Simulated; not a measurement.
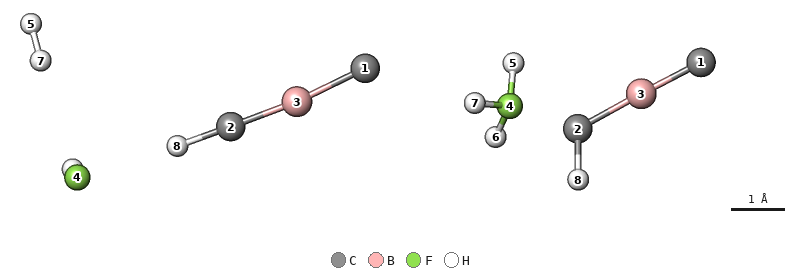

Two geometries of C2H4BF, drawn at one scale. One is the start of a relaxation, the other its converged end. The picture is a ball-and-stick view, seen at a tilt.

Method: RKS PBE-D4/def2-SVP. (force threshold 0.03 eV/Å; at most 250 steps)

**Which of the two is the end point?**

The left one is the relaxed one. H5 moves most after the best rigid fit: 1.74 Å. Largest moves by element: H 1.74 Å, F 1.50 Å, C 1.31 Å, B 1.13 Å. Among the contacts that change: F4–H5 0.910 → 3.093 Å, C2–F4 1.504 → 3.145 Å, F4–H7 0.910 → 2.343 Å, H5–H7 1.466 → 0.769 Å. New bonds form: H5–H7 (1.47 → 0.77 Å). Bonds break: F4–H5 (0.91 → 3.09 Å), F4–H7 (0.91 → 2.34 Å). Bond angles that change, for instance: B3–C2–H8 114.1° → 178.9°, C1–B3–C2 178.5° → 173.7°. The energy falls by 16.815 eV in 77 accepted moves (81 points after the start). Largest force component: 12 eV/Å at the start, 0.016 eV/Å at the end. The line search rejected the trial steps at points 36, 41, 50, 73 of the run, counted from 0. The forces were under the threshold at step 49 (counted from 0), but the run went on from there.

Time and hardware: the run behind this (8 atoms in its input) took 66 s of wall time on 2 threads of Arm Neoverse V2. Launch command: `dft run in.yaml --threads 2 --pin off --events-out ev --progress --plain --max-ram 4352MiB`. The host was shared, so the time is rough. The program was a development build.
